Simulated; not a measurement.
# Single-point calculation, with input and output: ZrB

ZrB (Fm-3m, 2 atoms in the cell), computed with DFT, r2SCAN, plane waves, PAW, no spin polarisation.

The structure was built on a prototype by a generator; it need not be a known phase. Figures and captions count atoms from 1; the log counts them from 0 in places.

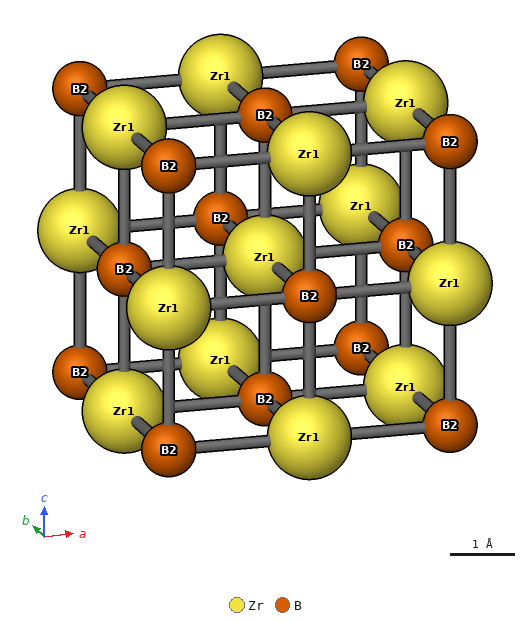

**Figure 1.** The input geometry (ball-and-stick view of the cell 4 times as large as that of the calculation, set on its symmetry axes, seen slightly off an axis; atoms are numbered from 1 in the order of the input). Near neighbours in the crystal (not all of them lie inside the picture): Zr has 6 B at 2.33 Å; B has 6 Zr at 2.33 Å.

## Key numbers

```json
{"quantity": "outcome", "value": "converged"}
{"quantity": "space group (tolerance 0.01 Å)", "value": "Fm-3m (225)"}
{"quantity": "electrons treated", "value": "15"}
{"quantity": "free energy", "value": "−4352.0168 eV"}
{"quantity": "Fermi energy", "value": "14.523 eV"}
{"quantity": "pressure", "value": "36.78 GPa"}
{"quantity": "largest force (length of the vector)", "value": "under 0.001 eV/Å"}
{"quantity": "hardware", "value": "4 threads of Arm Neoverse V1, 112 GiB of memory available, shared host"}
{"quantity": "wall time", "value": "1.1 s (CPU time 3.3 s)"}
{"quantity": "peak memory", "value": "0.37 GiB"}
```

## Notes

Settings chosen away from the usual ones: scf.occupations.method = "gaussian", scf.occupations.width = 0.025. The cell is under a pressure of 37 GPa at this level, so it is not at its equilibrium volume.

## The input
```yaml
crystal:
  lattice:
    - [0.0, 2.3250013489, 2.3250013489]
    - [2.3250013489, 0.0, 2.3250013489]
    - [2.3250013489, 2.3250013489, 0.0]
  atoms:
    - { symbol: Zr, position: [0.5, 0.5, 0.5] }
    - { symbol: B, position: [0.0, 0.0, 0.0] }
basis:
  ecutwfc: 500
  ecutrho_ratio: 4
kpoints:
  mp_grid: { grid: [12, 12, 12] }
hamiltonian:
  xc: r2scan
scf:
  occupations: { method: gaussian, width: 0.025 }
output:
  forces: true
  stress: true
```

Launch command:
```bash
dft run input.yaml --threads 4 --pin off --max-ram 9216MiB --backend cpu --events-out ev --progress --plain --runs-dir out
```

## Output
```
Engine: dft, aarch64-unknown-linux-gnu
Pseudopotentials: kind: paw
Pseudopotential: Zr, paw, valence charge 12, recommended cutoff 500 eV (meta_gga), Zr.paw
Pseudopotential: B, paw, valence charge 3, recommended cutoff 500 eV (meta_gga), B.paw
Functional definition: r2SCAN
  parameter k0 = 0.174
  parameter k1 = 0.065
  parameter a1 = 4.9479
  exchange = r2scan_x(k0 = k0, k1 = k1, a1 = a1)
  correlation = r2scan_c
Crystal: 2 atoms, lattice volume = 25.136 Å³
Basis set: ecut = 500 eV, 609 PW (Γ), exchange–correlation on 96×96×96 points (64 copies of the dense FFT grid, shifted against one another)
Bands: 12, of which v1, the nominal top of the filled ones, is band 8 counted from 1 (7 counted from 0)
Symmetry: 48 space group operations
Space group: Fm-3m (ITA 225), of the structure as read, at distance tolerance 2.9e-5 Å
k-points: 72 of 1728
Non-local potential: Zr, projectors of the file, l = 0: 3, l = 1: 2, l = 2: 2, l = 3: 2
Non-local potential: B, projectors of the file, l = 0: 2, l = 1: 2, l = 2: 1
PAW form: soft (Blöchl's): semilocal exchange-correlation on the pseudo side does not see the compensation charge
PAW frozen core: Zr, regenerated for the run's functional (the file was generated under x = pbe(κ = 0.804, μ = 0.2195149727645171), c = pbe(β = 0.06672455060314922))
PAW frozen core: B, regenerated for the run's functional (the file was generated under x = pbe(κ = 0.804, μ = 0.2195149727645171), c = pbe(β = 0.06672455060314922))
PAW one-centre angular grid: Zr, 590 points (default); XC on 160 Gauss nodes
PAW one-centre angular grid: B, 302 points (default); XC on 160 Gauss nodes
Initial density: superposition of atomic densities (neutral atoms: chi_scale 0, normalization atom), corrected by the library's trained network
Initial wavefunctions: pseudopotential atomic-orbital guess
Functional: x = r2scan, c = r2scan; τ floored in thin density (d = 2e-4 eV/Å³)
SCF iter   1: F=—  HF=-4351.960060 eV  |F-HF|=—  |Δ(HF+E_count)|=         —  Δρ=6.46e-3  dr2=8.88e-3  dr2_τ=1.13e-1  ethr=1.77e-3  ⟨swp⟩=6.0  Hψ=4720  notcnv=0
preconditioner: auto → none  [metal: Δε(μ)=0.009 eV  Ē_g=19.202 eV  σ=0.025 eV  W_gap=0.19  n_scr=8 (ndim 8)  ℏωp=26.7 eV  f_vac=0.000  D(μ)=1.66/eV (n_scr^D=14)  sad-step TF]
SCF iter   2: F=—  HF=-4352.016179 eV  |F-HF|=—  |Δ(HF+E_count)|=   5.61e-2  Δρ=4.61e-3  dr2=4.31e-3  dr2_τ=1.83e-4  ethr=5.92e-5  ⟨swp⟩=2.2  Hψ=2261  notcnv=0  defer=41
SCF iter   3: F=—  HF=-4352.017210 eV  |F-HF|=—  |Δ(HF+E_count)|=   1.03e-3  Δρ=2.26e-3  dr2=1.96e-3  dr2_τ=1.29e-4  ethr=2.87e-5  ⟨swp⟩=2.0  Hψ=1607  notcnv=0  defer=41
SCF iter   4: F=—  HF=-4352.016802 eV  |F-HF|=—  |Δ(HF+E_count)|=   4.08e-4  Δρ=4.58e-4  dr2=6.18e-5  dr2_τ=3.20e-6  ethr=1.31e-5  ⟨swp⟩=2.0  Hψ=1340  notcnv=0  defer=41
SCF iter   5: F=—  HF=-4352.016830 eV  |F-HF|=—  |Δ(HF+E_count)|=   2.83e-5  Δρ=1.35e-4  dr2=4.94e-6  dr2_τ=2.25e-7  ethr=4.12e-7  ⟨swp⟩=2.1  Hψ=1088  notcnv=0  defer=41
SCF iter   6: F=-4352.016832 eV  HF=-4352.016832 eV  |F-HF|=1.91e-9  |Δ(HF+E_count)|=   1.65e-6  Δρ=1.53e-5  dr2=4.58e-8  dr2_τ=1.75e-9  ethr=6.67e-10  ⟨swp⟩=3.7  Hψ=3458  notcnv=0
SCF 1 converged in 6 iterations: F = -4352.016832 eV  dr2 = 4.58e-8
  greatest PAW one-centre occupation: 0.989 electrons in one spin orbital (limit 2), on the Zr atom at site 0 (counted from 0), in its partial waves of l = 1
SCF converged after 6 iterations
Free energy (F): -4352.016832 eV
Harris-Foulkes:  -4352.016832 eV  (|F-HF|=1.91e-9)
Internal energy: -4352.016291 eV  (E = F + TS)
E sigma→0 (E₀):  -4352.016561 eV
Entropy (-TS):   -0.000541 eV (-0.270 meV/atom)
Fermi energy:    14.522713 eV
--- Per-component energies (eV) ---
  E_band       = -52.308270
  E_kinetic    = 388.177488
  E_local      = -559.576484  (includes V_loc(G=0)·N_el)
  E_nonlocal   = 91.942753
  E_hartree    = 176.514841
  E_xc         = -189.909850
  E_vxc        = -256.381955  (∫ρ·V_xc dr)
  E_paw        = -3051.356042  (= ΣΔE_a)
  E_vpaw       = -84.025635  (= ΣTr[D̂ρ^β])
  E_aug_tail   = 0.000009  (compensation charges beyond the density's cutoff)
  E_vtau       = 14.525798  (kinetic-family band-sum trace: ∫τ·v_τ [+ j·A + Jᵃ·Aᵃ] dr)
  E_ewald      = -1207.625823
  E_core_change = -0.183184  (= ΣΔE_core)
  E_smearing   = -0.000541  (= −TS)
  E_closure    = 0.000000  (closes the sum)
  Σ components = -4352.016832   (vs F -4352.016832, Δ=0.00e0)
--- Forces (eV/Å), atoms counted from 1 ---
  atom   1  Zr     0.00000000    -0.00000000     0.00000000
  atom   2  B     -0.00000000     0.00000000     0.00000000
  max |Σ_I F_I| component: 1.95e-29 eV/Å
--- Stress (GPa, compression-positive) ---
       36.781827       0.000000      -0.000000
        0.000000      36.781827      -0.000000
       -0.000000       0.000000      36.781827
  P = ⅓ Tr σ = 36.7818 GPa (367.818 kbar)
```
